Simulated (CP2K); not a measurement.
# H2O3 (trioxidane) at RI-MP2/cc-DZ (density fitting, core potential, ngrids 4, wfc cutoff 150 Ry)

What is the vertical singlet–triplet gap of H2O3 (trioxidane) at RI-MP2/cc-DZ (density fitting, core potential, ngrids 4, wfc cutoff 150 Ry)? 

The calculation is run with CP2K 2026.2.

5 further runs of the same task are left out: 2 that didn't finish, 3 set aside as unsound or not needed. Runs told in other sessions of the task aren't counted.

## (1) The molecule

The species is H2O3 (5 atoms), meant as a singlet with charge 0. SMILES: `OOO`. The coordinates come from a PBE0-D4/def2-TZVP relaxation. This is a higher conformer, about 11 kJ/mol above the lowest found by a separate search.

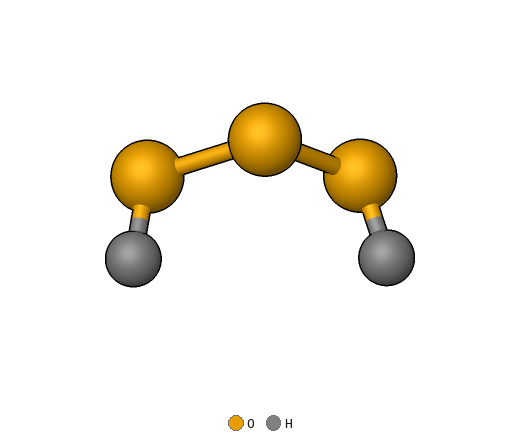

Viewed from a chosen angle; oxygen amber, hydrogen grey.

## (2) The energy at RI-MP2/cc-DZ (density fitting, core potential, ngrids 4, wfc cutoff 150 Ry)

File qs.inp:

```
&GLOBAL
 PROJECT_NAME qs
 RUN_TYPE ENERGY
 PRINT_LEVEL MEDIUM
&END GLOBAL
&FORCE_EVAL
 METHOD QUICKSTEP
 &DFT
  BASIS_SET_FILE_NAME BASIS_RI_cc-TZ
  POTENTIAL_FILE_NAME POTENTIAL_UZH
  &QS
   METHOD GPW
   EPS_DEFAULT 1.0E-10
  &END QS
  &MGRID
   CUTOFF 350
   REL_CUTOFF 60
   NGRIDS 4
  &END MGRID
  &POISSON
   PERIODIC NONE
   POISSON_SOLVER WAVELET
  &END POISSON
  &SCF
   SCF_GUESS ATOMIC
   EPS_SCF 5.0E-07
   MAX_SCF 150
   ADDED_MOS 5
   &DIAGONALIZATION
    ALGORITHM STANDARD
   &END DIAGONALIZATION
   &MIXING
    METHOD DIRECT_P_MIXING
    ALPHA 0.4
   &END MIXING
  &END SCF
  &XC
   &XC_FUNCTIONAL NONE
   &END XC_FUNCTIONAL
   &HF
    FRACTION 1
    &SCREENING
     EPS_SCHWARZ 1.0E-09
    &END SCREENING
    &MEMORY
     MAX_MEMORY 1050
    &END MEMORY
   &END HF
   &WF_CORRELATION
    &RI_MP2
    &END RI_MP2
    MEMORY 900
    &INTEGRALS
     ERI_METHOD GPW
     &WFC_GPW
      CUTOFF 150
      REL_CUTOFF 35
     &END WFC_GPW
    &END INTEGRALS
   &END WF_CORRELATION
  &END XC
  &PRINT
   &MOMENTS
    PERIODIC F
    REFERENCE COM
    MAX_MOMENT 1
   &END MOMENTS
   &MO ON
    ENERGIES T
    OCCUPATION_NUMBERS T
    NDIGITS 6
    &EACH
     QS_SCF 0
    &END EACH
    ADD_LAST NUMERIC
   &END MO
   &HIRSHFELD OFF
   &END HIRSHFELD
  &END PRINT
 &END DFT
 &SUBSYS
  &CELL
   ABC 9.5 9.5 9.5
   PERIODIC NONE
  &END CELL
  &COORD
   SCALED T
   O    0.40181526   0.42199105   0.48014158
   O    0.48967526   0.49108474   0.57660158
   O    0.62722684   0.48863526   0.52300579
   H    0.36580579   0.49864053   0.42339842
   H    0.63419421   0.57800895   0.47447211
  &END COORD
  &KIND O
   BASIS_SET ORB cc-DZ
   BASIS_SET RI_AUX RI_TZ
   POTENTIAL GTH-PBE0-q6
  &END KIND
  &KIND H
   BASIS_SET ORB cc-DZ
   BASIS_SET RI_AUX RI_TZ
   POTENTIAL GTH-PBE0-q1
  &END KIND
 &END SUBSYS
&END FORCE_EVAL
```

Run with:

```
OMP_NUM_THREADS=1 cp2k.psmp -i qs.inp -o qs.out
```

Log:

```text
CP2K| version string:                                       CP2K version 2026.2
[...]
 GLOBAL| Method name                                                        CP2K
[...]
 GLOBAL| Run type                                                         ENERGY
[...]
 DFT| Spin restricted Kohn-Sham (RKS) calculation                            RKS
 DFT| Multiplicity                                                             1
[...]
 DFT| Charge                                                                   0
[...]
 QS| Method:                                                                 GPW
[...]
 QS| Density cutoff [a.u.]:                                                175.0
[...]
 QS| Relative density cutoff [a.u.]:                                        30.0
[...]
                             - Atoms:                                          5
[...]
                             - Spherical basis functions:                     49
[...]
 Number of electrons:                                                         20
[...]
     1 P_Mix/Diag. 0.40E+00    0.8     0.38674160       -48.0476553657 -4.80E+01
[...]
    16 DIIS/Diag.  0.49E-06    0.4     0.00000041       -48.1657672710 -1.94E-12
  *** SCF run converged in    16 steps ***
[...]
  Overlap energy of the core charge distribution:               0.00000005627711
  Self energy of the core charge distribution:               -126.30399764429583
  Core Hamiltonian energy:                                     36.23285890834192
  Hartree energy:                                              52.13990485414602
  Exchange-correlation energy:                                  0.00000000000000
  Hartree-Fock Exchange energy:                               -10.23453344550294
  Total energy:                                               -48.16576727103373
[...]
                     Mulliken Population Analysis
 #  Atom  Element  Kind  Atomic population                           Net charge
       1     O        1          6.184882                             -0.184882
       2     O        1          6.125669                             -0.125669
       3     O        1          6.184909                             -0.184909
       4     H        2          0.752275                              0.247725
       5     H        2          0.752265                              0.247735
 # Total charge                             20.000000                 -0.000000
[...]
  Dipole moment [Debye]
    X= -0.4402723E+00 Y=  0.2938538E+01 Z= -0.2251443E+01  Total=      3.7279810
[...]
 ENERGY| Total FORCE_EVAL ( QS ) energy [hartree]            -48.727267317163658
[...]
```

Wall time 57 s (1 thread of Arm Neoverse V2, shared host); peak memory 0.55 GiB.

## (3) The triplet, same level

File gas.inp:

```
&global
    project_name gas
    run_type ENERGY
    print_level MEDIUM
&end global

&force_eval
    method QUICKSTEP
    &dft
        basis_set_file_name BASIS_RI_cc-TZ
        potential_file_name POTENTIAL_UZH
        charge 0
        multiplicity 3
        unrestricted_kohn_sham T
        &qs
            method GPW
            eps_default 1.0E-10
        &end qs
        &mgrid
            cutoff 350
            rel_cutoff 60
            ngrids 4
        &end mgrid
        &poisson
            periodic NONE
            poisson_solver WAVELET
        &end poisson
        &scf
            scf_guess ATOMIC
            eps_scf 5.0E-07
            max_scf 60
            added_mos 3
            &diagonalization
                algorithm STANDARD
            &end diagonalization
            &mixing
                method DIRECT_P_MIXING
                alpha 0.4
            &end mixing
        &end scf
        &xc
            &xc_functional NONE
            &end xc_functional
            &hf
                fraction 1
                &screening
                    eps_schwarz 1.0E-09
                    screen_on_initial_p F
                &end screening
                &interaction_potential
                    potential_type COULOMB
                &end interaction_potential
                &memory
                    max_memory 1050
                &end memory
            &end hf
            &wf_correlation
                &ri_mp2
                &end ri_mp2
                memory 900
                &integrals
                    eri_method GPW
                    &wfc_gpw
                        cutoff 150
                        rel_cutoff 35
                    &end wfc_gpw
                &end integrals
            &end wf_correlation
        &end xc
        &print
            &moments
                periodic F
                reference COM
                max_moment 1
            &end moments
            &mo ON
                energies T
                occupation_numbers T
                ndigits 6
                &each
                    qs_scf 0
                &end each
                add_last NUMERIC
            &end mo
            &hirshfeld OFF
            &end hirshfeld
        &end print
    &end dft
    &subsys
        &cell
            abc [angstrom] 9.5 9.5 9.5
            periodic NONE
        &end cell
        &coord
            SCALED T
            O    0.40181526   0.42199105   0.48014158
            O    0.48967526   0.49108474   0.57660158
            O    0.62722684   0.48863526   0.52300579
            H    0.36580579   0.49864053   0.42339842
            H    0.63419421   0.57800895   0.47447211
        &end coord
        &kind O
            basis_set ORB cc-DZ
            basis_set RI_AUX RI_TZ
            potential GTH-PBE0-q6
        &end kind
        &kind H
            basis_set ORB cc-DZ
            basis_set RI_AUX RI_TZ
            potential GTH-PBE0-q1
        &end kind
    &end subsys
&end force_eval
```

Run with:

```
OMP_NUM_THREADS=1 cp2k.psmp gas.inp > gas.out
```

Log:

```text
CP2K| version string:                                       CP2K version 2026.2
[...]
 GLOBAL| Method name                                                        CP2K
[...]
 GLOBAL| Run type                                                         ENERGY
[...]
 DFT| Spin unrestricted (spin-polarized) Kohn-Sham calculation               UKS
 DFT| Multiplicity                                                             3
[...]
 DFT| Charge                                                                   0
[...]
 QS| Method:                                                                 GPW
[...]
 QS| Density cutoff [a.u.]:                                                175.0
[...]
 QS| Relative density cutoff [a.u.]:                                        30.0
[...]
                             - Atoms:                                          5
[...]
                             - Spherical basis functions:                     49
[...]
 Number of electrons:                                                         11
[...]
     1 P_Mix/Diag. 0.40E+00    0.9     0.84936646       -48.1448161186 -4.81E+01
[...]
    54 DIIS/Diag.  0.78E-06    0.5     0.00000017       -47.9779156424  1.54E-11
  *** SCF run converged in    54 steps ***
[...]
  Overlap energy of the core charge distribution:               0.00000005627711
  Self energy of the core charge distribution:               -126.30399764429583
  Core Hamiltonian energy:                                     36.76776598483841
  Hartree energy:                                              51.87875398200501
  Exchange-correlation energy:                                  0.00000000000000
  Hartree-Fock Exchange energy:                               -10.32043802124949
  Total energy:                                               -47.97791564242480
[...]
  Ideal and single determinant S**2 :                    2.000000       2.068816
[...]
                     Mulliken Population Analysis
 #  Atom  Element  Kind  Atomic population (alpha,beta) Net charge  Spin moment
       1     O        1         3.418194     2.920998    -0.339192     0.497196
       2     O        1         3.376148     2.402228     0.221624     0.973920
       3     O        1         3.422567     2.918468    -0.341035     0.504099
       4     H        2         0.391401     0.378982     0.229617     0.012419
       5     H        2         0.391690     0.379324     0.228986     0.012366
 # Total charge and spin       11.000000     9.000000    -0.000000     2.000000
[...]
  Dipole moment [Debye]
    X= -0.7815000E+00 Y=  0.3279113E+01 Z= -0.1067173E+01  Total=      3.5358429
[...]
 ENERGY| Total FORCE_EVAL ( QS ) energy [hartree]            -48.504712092437821
[...]
```

Wall time 78 s (1 thread of Arm Neoverse V2, shared host); peak memory 0.58 GiB.

## (4) Outcome

Level: RI-MP2/cc-DZ (density fitting, core potential, ngrids 4, wfc cutoff 150 Ry).

```
                                                           quantity         value
                                              singlet: total energy  -48.72727 Eh
   singlet: dipole moment (of the density that the program reports)        3.73 D
                       singlet: HOMO energy (Hartree–Fock orbitals)     -13.67 eV
                       singlet: LUMO energy (Hartree–Fock orbitals)       4.76 eV
                     singlet: HOMO–LUMO gap (Hartree–Fock orbitals)      18.43 eV
                                        singlet: correlation energy    -561.5 mEh
                                              triplet: total energy  -48.50471 Eh
   triplet: dipole moment (of the density that the program reports)        3.54 D
triplet: HOMO energy (Hartree–Fock orbitals) (highest over α and β)      -7.99 eV
 triplet: LUMO energy (Hartree–Fock orbitals) (lowest over α and β)       1.37 eV
                                        triplet: correlation energy    -526.8 mEh
                         triplet: ⟨S²⟩ of the reference determinant         2.069
                   vertical energy of the triplet above the singlet      6.056 eV
```

In words: At this shape the triplet lies 6.06 eV (140 kcal/mol) above the singlet.
